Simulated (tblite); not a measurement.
Run report: C$_{5}$H$_{4}$F$_{2}$, molecular dynamics

The run: molecular dynamics of C$_{5}$H$_{4}$F$_{2}$, SMILES C=C(F)C#CCF. Method and program: GFN2-xTB Langevin dynamics, gas phase (tblite 0.8.0).

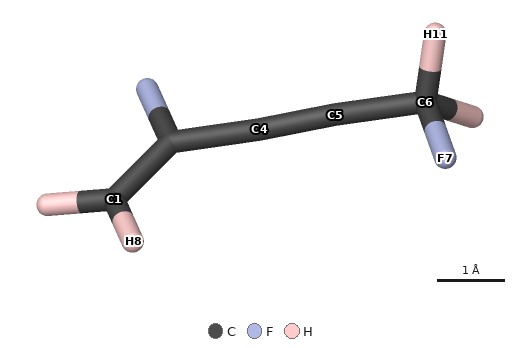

Figure 1. The structure as given in the input (stick view, seen at a tilt; atoms are numbered from 1 in the order of the input).

Input
```
{"job": {"kind": "md", "xc": "GFN2-xTB", "basis": "xTB", "temperature": 400, "steps": 2000, "every": 50}, "charge": 0, "multiplicity": 1}
C     -2.547579    -0.007338    -0.102772
C     -1.479367     0.731692     0.162312
F     -1.617213     2.022059     0.547199
C     -0.135842     0.296812     0.083053
C      1.031793     0.008693     0.041406
C      2.404597    -0.440200    -0.042945
F      2.473570    -1.754606    -0.443033
H     -2.439762    -1.030382    -0.409084
H     -3.537507     0.402483    -0.016620
H      2.959393     0.150475    -0.783127
H      2.893341    -0.377017     0.937647
```

The first line tells a small driver script what to run in tblite; the rest is the geometry in Å.

Launch command:
```bash
OMP_NUM_THREADS=1 python <driver script> task.json out
```

The program's output
```
t/fs     T/K      E/eV
    0.0   350.9   -601.62535
   25.0   345.5   -601.40060
   50.0   173.0   -601.22202
   75.0   209.7   -601.27905
  100.0   307.4   -601.25043
  125.0   319.2   -601.26861
  150.0   285.5   -601.21996
  175.0   253.3   -601.03146
  200.0   374.1   -601.00769
  225.0   393.8   -601.07310
  250.0   300.1   -600.92364
  275.0   335.8   -601.21972
  300.0   365.3   -601.31585
  325.0   411.2   -601.19447
  350.0   444.9   -601.12335
  375.0   527.9   -601.13393
  400.0   553.1   -601.15524
  425.0   633.3   -601.14364
  450.0   482.5   -601.00766
  475.0   494.8   -600.71795
  500.0   435.7   -600.79163
  525.0   510.3   -600.81339
  550.0   491.6   -600.70800
  575.0   479.1   -600.90898
  600.0   618.4   -600.91649
  625.0   664.9   -601.01294
  650.0   458.1   -600.83306
  675.0   461.0   -600.90962
  700.0   380.7   -600.98490
  725.0   503.1   -601.13874
  750.0   466.7   -600.90268
  775.0   509.5   -600.99260
  800.0   404.0   -600.94834
  825.0   532.0   -600.88661
  850.0   446.7   -600.99575
  875.0   745.7   -601.20446
  900.0   473.5   -600.98843
  925.0   618.8   -600.82585
  950.0  1056.1   -601.25654
  975.0   599.9   -600.73504
 1000.0   724.7   -600.99037
```

Trajectory as extended XYZ (Å, eV, eV/Å), 19 of the 41 frames kept, from step=0 to step=40
```
11
Properties=species:S:1:pos:R:3:forces:R:3 step=0 time_fs=0.0 energy=-601.62535 temperature=350.9
C    -2.5476   -0.0073   -0.1028    0.0004  -0.0017  -0.0012
C    -1.4794    0.7317    0.1623    0.0003   0.0030   0.0017
F    -1.6172    2.0221    0.5472    0.0023  -0.0066  -0.0003
C    -0.1358    0.2968    0.0831   -0.0021   0.0016  -0.0011
C     1.0318    0.0087    0.0414   -0.0045   0.0016  -0.0010
C     2.4046   -0.4402   -0.0429    0.0020  -0.0028  -0.0013
F     2.4736   -1.7546   -0.4430   -0.0013  -0.0001  -0.0005
H    -2.4398   -1.0304   -0.4091   -0.0004   0.0025   0.0028
H    -3.5375    0.4025   -0.0166    0.0038  -0.0003  -0.0015
H     2.9594    0.1505   -0.7831    0.0001   0.0009  -0.0003
H     2.8933   -0.3770    0.9376   -0.0007   0.0018   0.0027
11
Properties=species:S:1:pos:R:3:forces:R:3 step=2 time_fs=50.0 energy=-601.22202 temperature=173.0
C    -2.3872   -0.0708   -0.0926    0.6667   1.1970  -0.1501
C    -1.3914    0.7736    0.2545   -0.6162  -1.4867  -0.2128
F    -1.7917    2.0363    0.4285    0.7734   0.7733   0.1427
C    -0.0031    0.3775    0.3707   -2.9431   1.0828  -0.0054
C     1.1157    0.0870    0.0899    1.3051  -0.6890  -0.4153
C     2.4261   -0.5047   -0.1059   -0.4162   1.2075  -1.6091
F     2.3186   -1.8027   -0.5477    0.2416   0.4070   0.0960
H    -2.1823   -1.1045   -0.1985   -0.1223  -0.4809  -0.1888
H    -3.3442    0.3772   -0.3981    0.5407  -0.5714   0.5355
H     2.9879    0.1440   -0.8694   -0.4933  -1.0487   0.6773
H     2.8994   -0.4476    0.8338    1.0636  -0.3909   1.1302
11
Properties=species:S:1:pos:R:3:forces:R:3 step=4 time_fs=100.0 energy=-601.25043 temperature=307.4
C    -2.3233   -0.2358    0.0677   -1.0940   2.2843  -0.2464
C    -1.4442    0.7411    0.1442    1.8150  -0.0495   0.5941
F    -1.7204    2.0308    0.3750   -0.5014   0.1806  -0.2938
C    -0.0480    0.4633    0.1268    0.1107  -0.2694   0.2772
C     1.0943    0.0901    0.2397   -0.1645   0.0896  -0.0223
C     2.3995   -0.4259   -0.0714    1.0991  -0.2015  -1.1079
F     2.2848   -1.7641   -0.5005    0.1389   0.7421   0.4553
H    -2.0451   -1.2166   -0.0113    0.4001  -1.8113  -0.2681
H    -3.3235    0.1206   -0.0420   -0.6752  -0.4837   0.2364
H     2.7412    0.1357   -0.9995   -0.0500  -0.4554   0.7940
H     3.2285   -0.3926    0.6937   -1.0786  -0.0258  -0.4186
11
Properties=species:S:1:pos:R:3:forces:R:3 step=7 time_fs=175.0 energy=-601.03146 temperature=253.3
C    -2.2750   -0.5429    0.1871   -0.4564   4.6085  -0.2003
C    -1.4921    0.5738    0.2247   -0.6988   0.2047  -0.8883
F    -2.0567    1.8820    0.1420    1.0120  -2.0583   0.4403
C    -0.0704    0.4488    0.1056    0.3786   0.2473   0.1603
C     1.1284    0.2952   -0.0341   -0.4366  -0.1039   0.4108
C     2.5055   -0.1745   -0.1301    0.4568  -0.6271  -1.1414
F     2.5198   -1.5877   -0.1749   -0.1429   0.8474  -0.0839
H    -1.7195   -1.3771    0.0132    0.4648  -2.3355  -0.0240
H    -3.3462   -0.3280    0.0726    0.6536  -0.8392   0.2995
H     3.0370    0.1681   -1.0676   -0.7873  -0.2725   0.4213
H     3.2172    0.0594    0.6587   -0.4440   0.3286   0.6057
11
Properties=species:S:1:pos:R:3:forces:R:3 step=9 time_fs=225.0 energy=-601.07310 temperature=393.8
C    -2.3042   -0.5441   -0.0114    1.7881  -0.5511  -0.0384
C    -1.5252    0.5069   -0.0398    0.0432   2.3181   0.7394
F    -2.0235    1.7840   -0.0873   -0.0263  -0.3954  -0.1693
C    -0.1354    0.4714    0.1380   -1.6156  -0.0570  -0.4059
C     1.0225    0.2377    0.2295    2.9143  -0.9279  -0.7430
C     2.4174   -0.1343   -0.0058    0.5175   0.8131   2.7606
F     2.7000   -1.4646    0.0763   -0.4476  -0.4393   0.2106
H    -1.6690   -1.4158    0.0581   -1.0394  -0.5346  -0.0112
H    -3.3223   -0.4089   -0.1161   -1.5422  -0.4658  -0.1402
H     2.8593    0.1761   -0.8965    0.0330   0.7155  -2.0826
H     3.0820    0.3752    0.7640   -0.6251  -0.4756  -0.1201
11
Properties=species:S:1:pos:R:3:forces:R:3 step=11 time_fs=275.0 energy=-601.21972 temperature=335.8
C    -2.4130   -0.5473   -0.1612   -0.7448   1.8242  -0.5162
C    -1.5437    0.4505   -0.0965    0.0342   0.2662   0.4710
F    -1.9577    1.7219   -0.1614   -0.6598   0.7541  -0.3515
C    -0.1750    0.4051    0.1219    4.8762  -1.0708  -0.2396
C     1.0644    0.3104    0.0582   -2.9860  -0.3069   0.5171
C     2.4750   -0.0483    0.1360    0.0477  -0.5943  -1.0136
F     2.6991   -1.4333    0.3215   -0.4879   1.0320   0.1398
H    -2.0798   -1.5284   -0.0069   -0.2229  -0.8805  -0.1113
H    -3.4034   -0.1441   -0.4396    0.3754  -1.1939   0.4160
H     2.9724    0.1516   -0.8349   -0.2525   0.0838   0.1377
H     3.0261    0.4845    0.8963    0.0202   0.0861   0.5507
11
Properties=species:S:1:pos:R:3:forces:R:3 step=13 time_fs=325.0 energy=-601.19447 temperature=411.2
C    -2.4665   -0.5450   -0.2032    1.5230   0.5320   0.5194
C    -1.5732    0.4389   -0.1415    0.8700  -0.0102   0.0990
F    -1.9741    1.7622   -0.2079    0.5012  -1.1724  -0.1925
C    -0.1452    0.2000   -0.0646   -5.6295   0.8280  -0.1621
C     1.0168    0.1729    0.0361    4.8188  -0.8238  -0.2507
C     2.4562   -0.0888   -0.0221    0.0688   1.7022   1.4761
F     2.8175   -1.2205    0.6766   -0.1398  -0.0485  -0.7953
H    -2.2615   -1.5576    0.0498    0.3606  -0.2840  -0.2954
H    -3.4380   -0.2694   -0.3753   -2.1612   0.3754  -0.2044
H     2.8576   -0.0160   -1.0558   -0.1663  -0.5530   0.6353
H     2.8954    0.7451    0.6237   -0.0456  -0.5458  -0.8295
11
Properties=species:S:1:pos:R:3:forces:R:3 step=16 time_fs=400.0 energy=-601.15524 temperature=553.1
C    -2.7128   -0.3447   -0.2316    1.9349   2.6774  -0.3629
C    -1.6327    0.4838   -0.2239    0.5827  -0.3190   0.7386
F    -1.7478    1.8705   -0.2867   -0.1873  -1.4641  -0.0335
C    -0.2193    0.1059   -0.0162   -0.8137  -0.3482  -0.7926
C     0.9242   -0.3020   -0.1141   -1.8574   0.6321   0.6995
C     2.3381   -0.4896   -0.1258    0.7818  -0.5933  -0.9634
F     3.0096   -0.8270    1.0144   -0.4807  -0.7798   0.4354
H    -2.5275   -1.3725   -0.2083   -0.1102  -1.0106   0.1177
H    -3.6748    0.1000   -0.4012   -0.1221  -0.2439   0.0874
H     2.6288   -1.1658   -0.9690   -0.1545  -0.1399   0.7070
H     2.7907    0.4403   -0.3473    0.4265   1.5893  -0.6333
11
Properties=species:S:1:pos:R:3:forces:R:3 step=18 time_fs=450.0 energy=-601.00766 temperature=482.5
C    -2.6800   -0.2497   -0.5621   -2.6754  -1.1347   0.1126
C    -1.6335    0.4499   -0.3043    4.2226  -0.1205   0.1430
F    -1.5927    1.7614   -0.2790   -0.3928   1.5647   0.3881
C    -0.2380   -0.0702   -0.1940    0.1059   0.2361   0.2073
C     0.9545   -0.2422    0.0050   -1.3403  -0.0839  -1.2111
C     2.3728   -0.7045   -0.0053   -2.4022   1.8635   0.0004
F     2.8166   -0.4865    1.2441    1.1524   0.0087   0.4574
H    -2.5111   -1.2971   -0.6818   -0.3752  -0.4076   0.0667
H    -3.7220    0.1350   -0.5030    1.1352  -0.2773  -0.4131
H     2.3545   -1.7098   -0.2539    0.1149  -2.4202  -0.0150
H     2.9205   -0.2262   -0.8103    0.4549   0.7711   0.2637
11
Properties=species:S:1:pos:R:3:forces:R:3 step=20 time_fs=500.0 energy=-600.79163 temperature=435.7
C    -2.5651   -0.1256   -0.8164    0.6284  -1.0570  -0.0741
C    -1.4411    0.4886   -0.4007    0.1887  -1.1138  -1.3920
F    -1.4988    1.8431   -0.2731    0.5575  -0.6523   0.6586
C    -0.1430   -0.2100   -0.3308   -1.8999   1.9502   0.0342
C     1.0257   -0.4507   -0.1941    1.1343  -1.3185  -0.0387
C     2.3183   -1.0142    0.3165   -2.5991   0.3013  -0.1590
F     2.4447   -0.2099    1.4443    1.2458  -0.8986  -0.2920
H    -2.4856   -1.1807   -1.2429   -0.3676   1.5658   1.0710
H    -3.5358    0.3687   -0.7158    0.5949  -0.3100  -0.4241
H     2.2019   -2.0938    0.5367   -0.3107   0.4205   0.7417
H     3.0990   -1.0457   -0.4167    0.8277   1.1123  -0.1256
11
Properties=species:S:1:pos:R:3:forces:R:3 step=22 time_fs=550.0 energy=-600.70800 temperature=491.6
C    -2.4089   -0.2409   -1.2020    1.7907   0.9327   0.5554
C    -1.3701    0.4406   -0.7212    0.9129   0.1173  -0.4418
F    -1.4201    1.7083   -0.1533   -0.4847  -1.3553  -0.4094
C    -0.0463   -0.0719   -0.6785    2.4486  -1.5053   2.6246
C     0.8569   -0.6226   -0.0135   -1.2514   1.8338  -1.4663
C     2.2123   -0.8311    0.6103   -2.5856  -2.5628  -1.3188
F     2.3175   -0.0868    1.7020    0.4028   0.2677   0.8149
H    -2.3157   -1.1189   -1.7749    0.1039  -0.6165  -0.0895
H    -3.2968    0.1507   -0.8935   -2.5556   0.6794   0.0293
H     2.3585   -1.9616    0.7725   -0.2561   1.3126   0.5508
H     2.8888   -0.5962   -0.1554    1.4744   0.8964  -0.8492
11
Properties=species:S:1:pos:R:3:forces:R:3 step=24 time_fs=600.0 energy=-600.91649 temperature=618.4
C    -2.3849   -0.2594   -1.4517   -1.8394   1.9519   1.7855
C    -1.3911    0.2694   -0.7714    1.4130   2.1755   0.5195
F    -1.6235    1.5512   -0.2760   -0.0155  -0.6861   0.2187
C    -0.0094   -0.0567   -0.4687   -3.8219   0.3078  -1.3927
C     1.0851   -0.2869   -0.0899    3.0634  -0.9736   1.4974
C     2.2142   -0.8130    0.7174   -0.6426   0.3164  -0.5821
F     2.3616   -0.0384    1.8581    0.1146  -0.5840  -0.5890
H    -2.1973   -1.1273   -1.9415   -0.1520  -2.2288  -1.2132
H    -3.4377    0.1949   -1.2642    2.0442  -0.8561  -0.8705
H     1.8895   -1.8309    0.9720    0.1075   0.0461   0.5094
H     3.1806   -0.9152    0.1931   -0.2713   0.5309   0.1171
11
Properties=species:S:1:pos:R:3:forces:R:3 step=27 time_fs=675.0 energy=-600.90962 temperature=461.0
C    -1.9212   -0.6821   -1.5229   -2.4518   0.4770  -0.8983
C    -1.4138    0.1944   -0.6670   -0.4661   0.4234  -0.6451
F    -1.9517    1.3864   -0.3652   -0.4660   0.2433  -0.3203
C    -0.1144    0.0772   -0.1958   -0.7039  -0.4067   0.2662
C     0.9724   -0.3675    0.0197    1.5929   0.6085   1.0277
C     2.3342   -0.2760    0.5423   -0.7249   1.2636  -1.2223
F     2.3799    0.0191    1.8609   -0.1299   0.1979   0.6377
H    -1.5126   -1.6703   -1.4947    0.1023  -0.0391  -0.5737
H    -2.8895   -0.4579   -2.1453    1.8818  -0.5925   1.4942
H     2.7141   -1.2582    0.4288    1.3236  -0.7458  -0.3270
H     2.7941    0.6219   -0.0089    0.0419  -1.4296   0.5610
11
Properties=species:S:1:pos:R:3:forces:R:3 step=29 time_fs=725.0 energy=-601.13874 temperature=503.1
C    -1.9956   -0.7951   -1.5874    2.7149  -0.5557  -0.3805
C    -1.4289    0.0634   -0.7291   -0.8057   0.5345  -0.7669
F    -2.2222    1.1053   -0.3274    0.2824  -0.1886   0.1673
C    -0.0958    0.1406   -0.3064    1.3862  -0.3143   0.8600
C     1.0504    0.2276    0.0976   -0.2269  -0.9725   0.0138
C     2.4380   -0.0632    0.5573   -2.1980  -0.6992   0.7531
F     2.5577   -0.1156    1.9266   -0.4388   0.3234   0.5840
H    -1.3577   -1.5885   -2.0840   -1.0827   0.9806   0.8726
H    -2.9040   -0.5078   -2.0145   -1.2153  -0.2216  -0.2326
H     2.7236   -1.0809    0.3159    0.1422  -0.1101  -0.9239
H     3.0621    0.7179    0.2792    1.4416   1.2234  -0.9469
11
Properties=species:S:1:pos:R:3:forces:R:3 step=31 time_fs=775.0 energy=-600.99260 temperature=509.5
C    -1.7788   -0.9555   -1.4986   -0.8800  -0.7090   0.2056
C    -1.4308    0.0060   -0.7021    1.4729   2.1188   0.8420
F    -2.3194    0.9173   -0.2005    0.8178  -0.3051  -0.4440
C    -0.0078    0.1958   -0.4666   -3.1310   0.0146   0.2447
C     1.0418    0.2785    0.0870    0.7700   0.4409  -0.0667
C     2.3916    0.2561    0.4913    2.2305  -1.8198   0.3434
F     2.4692   -0.0606    1.8449    0.0111   0.5864  -0.0043
H    -1.1356   -1.7585   -1.5588    1.4068  -1.1770  -0.9058
H    -2.7701   -1.1707   -1.7160   -1.5846  -0.1047  -0.4360
H     2.9197   -0.6654    0.0489   -0.5614   0.9729  -0.0230
H     3.0382    1.1259    0.2791   -0.5521  -0.0179   0.2441
11
Properties=species:S:1:pos:R:3:forces:R:3 step=33 time_fs=825.0 energy=-600.88661 temperature=532.0
C    -1.7919   -1.1720   -1.2544    1.7098  -1.4552  -0.4241
C    -1.3920   -0.0357   -0.6505    0.6332  -2.4563  -0.0420
F    -2.4107    0.7307   -0.3291   -0.2989   2.0472   0.2856
C    -0.0535    0.1664   -0.1929    0.6113   0.5182  -0.2399
C     1.1518    0.3584   -0.1199   -1.7764  -0.2516   0.1491
C     2.4839    0.4301    0.4196    0.3149   2.1824   0.9237
F     2.4374    0.1220    1.7779    0.1432  -0.1859  -0.3355
H    -1.1140   -2.1204   -1.2946   -1.2555   2.0802  -0.3669
H    -2.7373   -1.1471   -1.7906    0.1767  -0.4525   0.5830
H     3.1466   -0.2732   -0.0666    0.3490  -0.0267  -0.0796
H     2.8919    1.5517    0.4396   -0.6072  -1.9999  -0.4534
11
Properties=species:S:1:pos:R:3:forces:R:3 step=36 time_fs=900.0 energy=-600.98843 temperature=473.5
C    -1.9845   -1.4624   -0.7348   -0.3903  -0.8934  -1.9637
C    -1.5050   -0.2480   -0.5050    2.6224  -2.1730  -1.3741
F    -2.1775    0.8282   -0.3680   -1.7506   2.1932   0.6714
C    -0.0757   -0.0379   -0.5475    1.1087   0.4732   1.6276
C     1.0516    0.2491   -0.1739   -0.1883   0.2009   0.1262
C     2.3727    0.7257    0.3397   -0.3587  -1.5638  -0.2472
F     2.5923    0.3466    1.6667   -0.3619  -0.0144  -0.6626
H    -1.2870   -2.2145   -1.1597   -0.5276   0.4919   0.9625
H    -3.0304   -1.6681   -1.0087    0.5287   0.2209   0.8501
H     3.2584    0.3564   -0.2194   -0.5402  -0.1213   0.0458
H     2.3939    1.7864    0.3383   -0.1423   1.1856  -0.0360
11
Properties=species:S:1:pos:R:3:forces:R:3 step=38 time_fs=950.0 energy=-601.25654 temperature=1056.1
C    -2.2308   -1.4568   -0.6988    1.0907  -1.5576   0.7308
C    -1.5222   -0.3709   -0.3593   -0.2460   0.3770  -0.4532
F    -2.1505    0.8878   -0.3595    0.5024  -1.3059  -0.1231
C    -0.1051   -0.2220   -0.1545   -1.6392  -0.2380   0.0212
C     0.9926    0.2411   -0.0130    1.2561  -0.1521  -0.2730
C     2.4200    0.5903    0.0735   -0.8698  -0.4970  -0.1334
F     2.7985    0.6108    1.3798    0.3369  -0.0277   0.3743
H    -1.8161   -2.5436   -0.5750   -0.4287   2.3466  -0.3992
H    -3.2697   -1.4573   -0.9934    0.1760   0.3807   0.2242
H     3.0896   -0.1069   -0.4717   -0.4169   0.1263   0.2270
H     2.5188    1.5925   -0.3158    0.2386   0.5475  -0.1956
11
Properties=species:S:1:pos:R:3:forces:R:3 step=40 time_fs=1000.0 energy=-600.99037 temperature=724.7
C    -1.8065   -1.3655   -1.0440   -4.0441   2.0573   0.4697
C    -1.5525   -0.2861   -0.2747   -0.7997  -0.4047  -0.8792
F    -2.4418    0.7624   -0.1343    0.9722  -0.9957  -0.1756
C    -0.2183   -0.1027    0.1283   -0.3524   0.4083  -0.0412
C     0.9695    0.0602    0.0961    1.3625   0.7303  -0.4507
C     2.3926    0.3988   -0.0301    0.0540  -1.1189   0.8610
F     2.8963    0.8220    1.1931   -0.1086   0.2476  -0.4369
H    -1.2978   -2.2304   -0.9194    1.8548  -1.9209  -0.1012
H    -2.8637   -1.5519   -1.4639    1.7016   0.6654   0.5423
H     2.9808   -0.5164   -0.2516   -0.2777   0.1052  -0.0426
H     2.6292    1.1320   -0.8078   -0.3627   0.2262   0.2543
```

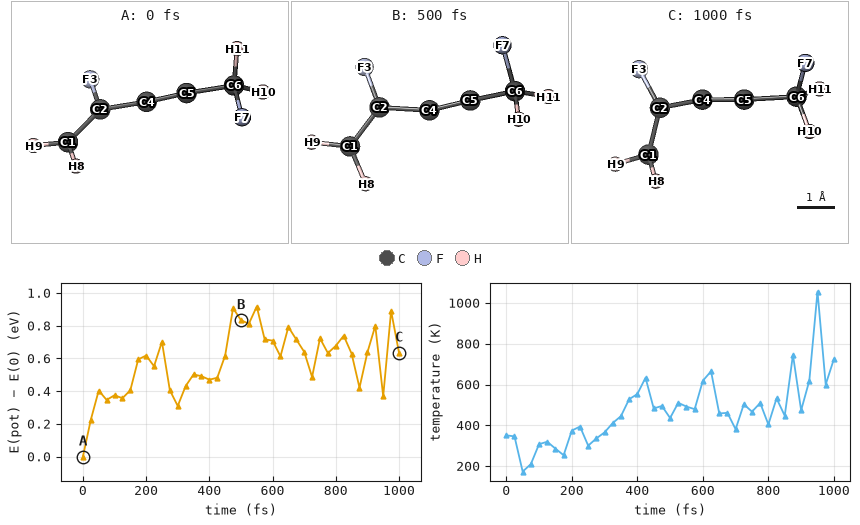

Figure 2. Frames of the molecular dynamics (ball-and-stick, seen at a tilt) above the curves, on which the letters mark them. The trajectory kept here has 41 frames over 1000 fs. The temperature starts at 351 K, ranges from 173 to 1056 K and averages 551 K over the second half. The potential energy ends 0.635 eV above its first value. After an unweighted best fit of the last frame on the first, the root-mean-square displacement is 0.99 Å, and H11 has moved furthest (1.74 Å).

Results in brief

```tsv
quantity	value
outcome	finished
mean temperature over the second half	551 K
trajectory	41 frames kept, 1000 fs
hardware	1 CPU thread, shared host
wall time	24 s
peak memory	0.19 GiB
```
